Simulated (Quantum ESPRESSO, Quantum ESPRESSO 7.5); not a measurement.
## VN(001), 4 layers against a metal electrode, stepped through the charge of the slab

What law, if any, do the results for VN(001), 4 layers against a metal electrode follow against the charge of the slab?

Program: Quantum ESPRESSO 7.5. Level of theory: plane-wave DFT, PBE, GBRV ultrasoft pseudopotentials. Results are calculated unless marked as measured.

## 1. Starting point

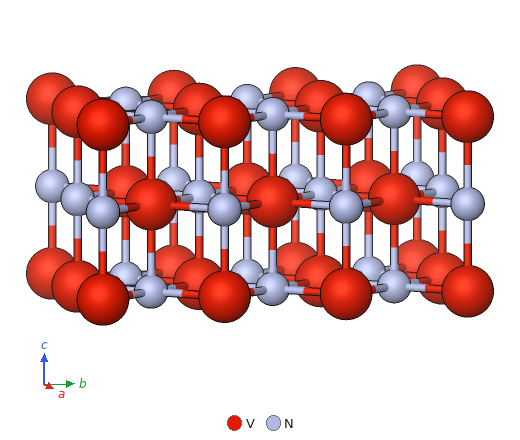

Start, viewed from the side, with the c axis up; vanadium red, nitrogen light blue. 2×3×1 cells are drawn. Some periodic images of atoms are drawn too.

Structure file:

```cif
data_structure
_symmetry_space_group_name_H-M 'P 1'
_symmetry_Int_Tables_number 1
_cell_length_a 2.9133
_cell_length_b 2.9133
_cell_length_c 4.1200
_cell_angle_alpha 90.000
_cell_angle_beta 90.000
_cell_angle_gamma 90.000
_cell_volume 34.97
loop_
_atom_site_label
_atom_site_type_symbol
_atom_site_fract_x
_atom_site_fract_y
_atom_site_fract_z
_atom_site_occupancy
V1 V 0.00000 0.00000 0.00000 1
N2 N 0.50000 0.50000 0.00000 1
V3 V 0.50000 0.50000 0.50000 1
N4 N 0.00000 0.00000 0.50000 1
```

Set-up: The slab is relaxed neutral, then held. ESM with bc3: vacuum below and a metal electrode about 6 Å above the top atoms. Cold smearing of 0.02 Ry. Charges are set per cell from the starting area. The slabs take the lattice constants of the bulk relaxed by the same program.

Members 2, 3, 4.5, 6, 7 and 8 took the same steps and show in the table alone.

This run has no spin polarisation, although V can carry a moment. A spin-polarised state was not tried and may lie lower.

## 2. Variable-cell relaxation of the reference

The bulk crystal is relaxed in cell and atoms; the members are built on its lattice constants.

File ref.vc.in:

```
&control
  prefix = 'ref.vc'
  outdir = './out'
  pseudo_dir = './pseudo'
  nstep = 40
  forc_conv_thr = 0.0003
  calculation = 'vc-relax'
/
&system
  ibrav = 0
  nat = 4
  ntyp = 2
  ecutwfc = 50
  ecutrho = 250
  occupations = 'smearing'
  smearing = 'mv'
  degauss = 0.02
/
&electrons
  conv_thr = 1e-09
  mixing_beta = 0.4
  electron_maxstep = 120
/
&ions
/
&cell
  press_conv_thr = 0.3
/
ATOMIC_SPECIES
  V   50.9415  v_pbe_v1.4.uspp.F.UPF
  N   14.0070  n_pbe_v1.2.uspp.F.UPF
CELL_PARAMETERS angstrom
  2.91327993848858 0.00000000000000 0.00000000000000
  0.00000000000000 2.91327993848858 0.00000000000000
  0.00000000000000 0.00000000000000 4.12000000000000
ATOMIC_POSITIONS crystal
  V   0.000000000000 0.000000000000 0.000000000000
  N   0.500000000000 0.500000000000 0.000000000000
  V   0.500000000000 0.500000000000 0.500000000000
  N   0.000000000000 0.000000000000 0.500000000000
K_POINTS automatic
  14 14 10 0 0 0
```

On the command line:

```console
$ OMP_NUM_THREADS=1 mpirun -n 4 pw.x -nk 4 -in ref.vc.in > ref.vc.out
```

The log of the run:

```text
Program PWSCF v.7.5 starts
[citation notice left out]

     Parallel version (MPI & OpenMP), running on       4 processor cores
     Number of MPI processes:                 4
     Threads/MPI process:                     1

     MPI processes distributed on     1 nodes
[...]
Current dimensions of program PWSCF are:
     Max number of different atomic species (ntypx) = 10
     Max number of k-points (npk) =  40000
     Max angular momentum in pseudopotentials (lmaxx) =  4
     Found identity + ( -0.5000 -0.5000 -0.5000) symmetry
     This is a supercell, fractional translations are disabled
     Message from routine setup:
     using ibrav=0 with symmetry is DISCOURAGED, use correct ibrav instead

     K-points division:     npool     =       4
     Subspace diagonalization in iterative solution of the eigenvalue problem:
     a serial algorithm will be used

     G-vector sticks info
     --------------------
     sticks:   dense  smooth     PW     G-vecs:    dense   smooth      PW
     Sum         593     489    145                15679    11331    1963

     Using Slab Decomposition

     bravais-lattice index     =            0
     lattice parameter (alat)  =       5.5053  a.u.
     unit-cell volume          =     235.9708 (a.u.)^3
     number of atoms/cell      =            4
     number of atomic types    =            2
     number of electrons       =        36.00
     number of Kohn-Sham states=           22
     kinetic-energy cutoff     =      50.0000  Ry
     charge density cutoff     =     250.0000  Ry
     scf convergence threshold =      1.0E-09
     mixing beta               =       0.4000
     number of iterations used =            8  plain     mixing
     energy convergence thresh.=      1.0E-04
     force convergence thresh. =      3.0E-04
     press convergence thresh. =      3.0E-01
     Exchange-correlation= SLA  PW   PBE  PBE
                           (   1   4   3   4   0   0   0)
     nstep                     =           40

     celldm(1)=   5.505301  celldm(2)=   0.000000  celldm(3)=   0.000000
     celldm(4)=   0.000000  celldm(5)=   0.000000  celldm(6)=   0.000000

     crystal axes: (cart. coord. in units of alat)
               a(1) = (   1.000000   0.000000   0.000000 )
               a(2) = (   0.000000   1.000000   0.000000 )
               a(3) = (   0.000000   0.000000   1.414214 )

     reciprocal axes: (cart. coord. in units 2 pi/alat)
               b(1) = (  1.000000  0.000000  0.000000 )
               b(2) = (  0.000000  1.000000  0.000000 )
               b(3) = (  0.000000  0.000000  0.707107 )

     PseudoPot. # 1 for V  read from file:
     ./pseudo/v_pbe_v1.4.uspp.F.UPF
     Pseudo is Ultrasoft + core correction, Zval = 13.0
     Generated by new atomic code, or converted to UPF format
     Using radial grid of  853 points,  6 beta functions with:
                l(1) =   0
                l(2) =   0
                l(3) =   1
                l(4) =   1
                l(5) =   2
                l(6) =   2
     Q(r) pseudized with  8 coefficients,  rinner =    1.100   1.100   1.100
                                                       1.100   1.100

     PseudoPot. # 2 for N  read from file:
     ./pseudo/n_pbe_v1.2.uspp.F.UPF
     Pseudo is Ultrasoft + core correction, Zval =  5.0
     Generated by new atomic code, or converted to UPF format
     Using radial grid of  729 points,  4 beta functions with:
                l(1) =   0
                l(2) =   0
                l(3) =   1
                l(4) =   1
     Q(r) pseudized with  8 coefficients,  rinner =    0.900   0.900   0.900

     atomic species   valence    mass     pseudopotential
     V                13.00    50.94150     V ( 1.00)
     N                 5.00    14.00700     N ( 1.00)

     16 Sym. Ops., with inversion, found

   Cartesian axes

     site n.     atom                  positions (alat units)
         1        V      tau(   1) = (   0.0000000   0.0000000   0.0000000  )
         2        N      tau(   2) = (   0.5000000   0.5000000   0.0000000  )
         3        V      tau(   3) = (   0.5000000   0.5000000   0.7071068  )
         4        N      tau(   4) = (   0.0000000   0.0000000   0.7071068  )

     number of k points=   216  Marzari-Vanderbilt smearing, width (Ry)=  0.0200

     Number of k-points >= 100: set verbosity='high' to print them.

     Dense  grid:    15679 G-vectors     FFT dimensions: (  27,  27,  40)

     Smooth grid:    11331 G-vectors     FFT dimensions: (  25,  25,  36)

     Estimated max dynamical RAM per process >      53.29 MB

     Estimated total dynamical RAM >     201.67 MB

     Check: negative core charge=   -0.000007

     Initial potential from superposition of free atoms

     starting charge      35.9975, renormalised to      36.0000

     negative rho (up, down):  1.772E-03 0.000E+00
     Starting wfcs are   28 randomized atomic wfcs

     total cpu time spent up to now is        1.5 secs

     per-process dynamical memory:    46.4 Mb

     Self-consistent Calculation

     iteration #  1     ecut=    50.00 Ry     beta= 0.40
     Davidson diagonalization with overlap
     ethr =  1.00E-02,  avg # of iterations =  2.0

     negative rho (up, down):  2.184E-03 0.000E+00

     total cpu time spent up to now is        3.4 secs

     total energy              =    -330.21136259 Ry
     estimated scf accuracy    <       1.42564291 Ry

     iteration #  2     ecut=    50.00 Ry     beta= 0.40
[...]
negative rho (up, down):  2.008E-03 0.000E+00

[...]
total energy              =    -330.48177335 Ry
     estimated scf accuracy    <       1.35978197 Ry

     iteration #  3     ecut=    50.00 Ry     beta= 0.40
[...]
negative rho (up, down):  2.069E-03 0.000E+00

[...]
total energy              =    -330.71601693 Ry
     estimated scf accuracy    <       0.00881594 Ry

     iteration #  4     ecut=    50.00 Ry     beta= 0.40
[...]
negative rho (up, down):  2.179E-03 0.000E+00

[...]
total energy              =    -330.71750211 Ry
     estimated scf accuracy    <       0.01428507 Ry

     iteration #  5     ecut=    50.00 Ry     beta= 0.40
[...]
negative rho (up, down):  2.203E-03 0.000E+00

[...]
total energy              =    -330.72335397 Ry
     estimated scf accuracy    <       0.05191432 Ry

     iteration #  6     ecut=    50.00 Ry     beta= 0.40
[...]
0.00000000   0.00000000  -0.00000143            0.00        0.00       -0.21

     Energy error            =      9.1E-06 Ry
     Gradient error          =      0.0E+00 Ry/Bohr
     Cell gradient error     =      2.1E-01 kbar

     bfgs converged in   3 scf cycles and   2 bfgs steps
     (criteria: energy <  1.0E-04 Ry, force <  3.0E-04 Ry/Bohr, cell <  3.0E-01 kbar)

     End of BFGS Geometry Optimization

     Final enthalpy           =    -330.7220315763 Ry

     File ./out/ref.vc.bfgs deleted, as requested
Begin final coordinates
     new unit-cell volume =    235.23416 a.u.^3 (    34.85811 Ang^3 )
     density =      6.18792 g/cm^3

CELL_PARAMETERS (angstrom)
   2.910699736   0.000000000   0.000000000
   0.000000000   2.910699736   0.000000000
   0.000000000   0.000000000   4.114423262

ATOMIC_POSITIONS (crystal)
V                0.0000000000        0.0000000000        0.0000000000
N                0.5000000000        0.5000000000        0.0000000000
V                0.5000000000        0.5000000000        0.5000000000
N                0.0000000000        0.0000000000        0.5000000000
End final coordinates

[...]
Final scf calculation at the relaxed structure.
     The G-vectors are recalculated for the final unit cell
     Results may differ from those at the preceding step.

     G-vector sticks info
     --------------------
     sticks:   dense  smooth     PW     G-vecs:    dense   smooth      PW
     Sum         593     489    145                15679    11259    1963

     Using Slab Decomposition

     bravais-lattice index     =            0
     lattice parameter (alat)  =       5.5053  a.u.
     unit-cell volume          =     235.2342 (a.u.)^3
     number of atoms/cell      =            4
     number of atomic types    =            2
     number of electrons       =        36.00
     number of Kohn-Sham states=           22
     kinetic-energy cutoff     =      50.0000  Ry
     charge density cutoff     =     250.0000  Ry
     scf convergence threshold =      1.0E-11
     mixing beta               =       0.4000
     number of iterations used =            8  plain     mixing
     press convergence thresh. =      3.0E-01
     Exchange-correlation= SLA  PW   PBE  PBE
                           (   1   4   3   4   0   0   0)

     celldm(1)=   5.505301  celldm(2)=   0.000000  celldm(3)=   0.000000
     celldm(4)=   0.000000  celldm(5)=   0.000000  celldm(6)=   0.000000

     crystal axes: (cart. coord. in units of alat)
               a(1) = (   0.999114   0.000000   0.000000 )
               a(2) = (   0.000000   0.999114   0.000000 )
               a(3) = (   0.000000   0.000000   1.412299 )

     reciprocal axes: (cart. coord. in units 2 pi/alat)
               b(1) = (  1.000886  0.000000  0.000000 )
               b(2) = (  0.000000  1.000886  0.000000 )
               b(3) = (  0.000000  0.000000  0.708065 )

     PseudoPot. # 1 for V  read from file:
     ./pseudo/v_pbe_v1.4.uspp.F.UPF
     Pseudo is Ultrasoft + core correction, Zval = 13.0
     Generated by new atomic code, or converted to UPF format
     Using radial grid of  853 points,  6 beta functions with:
                l(1) =   0
                l(2) =   0
                l(3) =   1
                l(4) =   1
                l(5) =   2
                l(6) =   2
     Q(r) pseudized with  8 coefficients,  rinner =    1.100   1.100   1.100
                                                       1.100   1.100

     PseudoPot. # 2 for N  read from file:
     ./pseudo/n_pbe_v1.2.uspp.F.UPF
     Pseudo is Ultrasoft + core correction, Zval =  5.0
     Generated by new atomic code, or converted to UPF format
     Using radial grid of  729 points,  4 beta functions with:
                l(1) =   0
                l(2) =   0
                l(3) =   1
                l(4) =   1
     Q(r) pseudized with  8 coefficients,  rinner =    0.900   0.900   0.900

     atomic species   valence    mass     pseudopotential
     V                13.00    50.94150     V ( 1.00)
     N                 5.00    14.00700     N ( 1.00)

     16 Sym. Ops., with inversion, found

   Cartesian axes

     site n.     atom                  positions (alat units)
         1        V      tau(   1) = (   0.0000000   0.0000000   0.0000000  )
         2        N      tau(   2) = (   0.4995572   0.4995572   0.0000000  )
         3        V      tau(   3) = (   0.4995572   0.4995572   0.7061497  )
         4        N      tau(   4) = (   0.0000000   0.0000000   0.7061497  )

     number of k points=   216  Marzari-Vanderbilt smearing, width (Ry)=  0.0200

     Number of k-points >= 100: set verbosity='high' to print them.

     Dense  grid:    15679 G-vectors     FFT dimensions: (  27,  27,  40)

     Smooth grid:    11259 G-vectors     FFT dimensions: (  25,  25,  36)

     Estimated max dynamical RAM per process >      53.43 MB

     Estimated total dynamical RAM >     202.24 MB

     Check: negative core charge=   -0.000007

     Initial potential from superposition of free atoms

     starting charge      35.9975, renormalised to      36.0000

     negative rho (up, down):  1.766E-03 0.000E+00
     Starting wfcs are   28 randomized atomic wfcs

     total cpu time spent up to now is       75.3 secs

     per-process dynamical memory:    46.2 Mb

     Self-consistent Calculation

     iteration #  1     ecut=    50.00 Ry     beta= 0.40
     Davidson diagonalization with overlap
     c_bands:  1 eigenvalues not converged
     c_bands:  1 eigenvalues not converged
     c_bands:  1 eigenvalues not converged
     ethr =  1.00E-06,  avg # of iterations = 12.6

     negative rho (up, down):  2.189E-03 0.000E+00

     total cpu time spent up to now is       81.1 secs

     total energy              =    -330.20903379 Ry
     estimated scf accuracy    <       1.43372369 Ry

[...]
iteration # 18     ecut=    50.00 Ry     beta= 0.40
[...]
negative rho (up, down):  2.175E-03 0.000E+00

[...]
End of self-consistent calculation

     Number of k-points >= 100: set verbosity='high' to print the bands.

     the Fermi energy is    18.6117 ev

!    total energy              =    -330.72202320 Ry
     estimated scf accuracy    <          2.7E-12 Ry
     smearing contrib. (-TS)   =      -0.00118496 Ry
     internal energy E=F+TS    =    -330.72083824 Ry

     The total energy is F=E-TS. E is the sum of the following terms:
     one-electron contribution =     -75.29498790 Ry
     hartree contribution      =      59.97654942 Ry
     xc contribution           =     -50.24771083 Ry
     ewald contribution        =    -265.15468892 Ry

     convergence has been achieved in  18 iterations

     negative rho (up, down):  2.175E-03 0.000E+00

     Forces acting on atoms (cartesian axes, Ry/au):

     atom    1 type  1   force =     0.00000000    0.00000000    0.00000000
     atom    2 type  2   force =     0.00000000    0.00000000    0.00000000
     atom    3 type  1   force =     0.00000000    0.00000000    0.00000000
     atom    4 type  2   force =     0.00000000    0.00000000    0.00000000

     Total force =     0.000000     Total SCF correction =     0.000000

     Computing stress (Cartesian axis) and pressure

     negative rho (up, down):  2.175E-03 0.000E+00
          total   stress  (Ry/bohr**3)                   (kbar)     P=       -0.04
   0.00000030   0.00000000   0.00000000            0.04        0.00        0.00
   0.00000000   0.00000030   0.00000000            0.00        0.04        0.00
   0.00000000   0.00000000  -0.00000145            0.00        0.00       -0.21

[...]
=------------------------------------------------------------------------------=
   JOB DONE.
=------------------------------------------------------------------------------=
```

Wall time 2 min (4 MPI ranks of Arm Neoverse V1, shared host); peak memory 0.35 GiB; 7.8 min of CPU time.

The steps of the relaxation:

```tsv
step	energy less that of the first step (eV)	largest force (eV/Å)	volume (Å³)
1	0.0000	0.0000	34.97
2	-0.0002	0.0000	34.79
3	-0.0003	0.0000	34.86
4	-0.0002	0.0000	34.86
```

```tsv
cell as run	before	after	change
a (Å)	2.913	2.911	-0.1 %
b (Å)	2.913	2.911	-0.1 %
c (Å)	4.120	4.114	-0.1 %
volume (Å³/atom)	8.74	8.71	-0.3 %
```

Final coordinates:

```xyz
4
Lattice="2.9107 0.0000 0.0000 0.0000 2.9107 0.0000 0.0000 0.0000 4.1144" Properties=species:S:1:pos:R:3 pbc="T T T"
V     0.0000    0.0000    0.0000
N     1.4553    1.4553    0.0000
V     1.4553    1.4553    2.0572
N     0.0000    0.0000    2.0572
```

 The last row is no step: it is a fresh SCF in the final cell with a new plane-wave basis, +0 meV from the row before.

This step gave:

```
free energy  : -4499.7024 eV
Fermi energy : 18.61 eV
```

(Part 1 of 4 ends here.)

[Logs are printed without paths, hosts, clocks, repeated set-up lines and the standing remarks that a program may print on its own settings, such as how far it seeks lower states.]

[Hosts, paths, dates, database ids (printed as entryN), source tags and the programs' standing remarks are cut or masked in the printed files.]

[Maps of the electrostatic potential energy from the unnamed code leave out the sawtooth potential of an applied field or a dipole correction, so their vacuum need not be flat; planar profiles and work functions include it.]
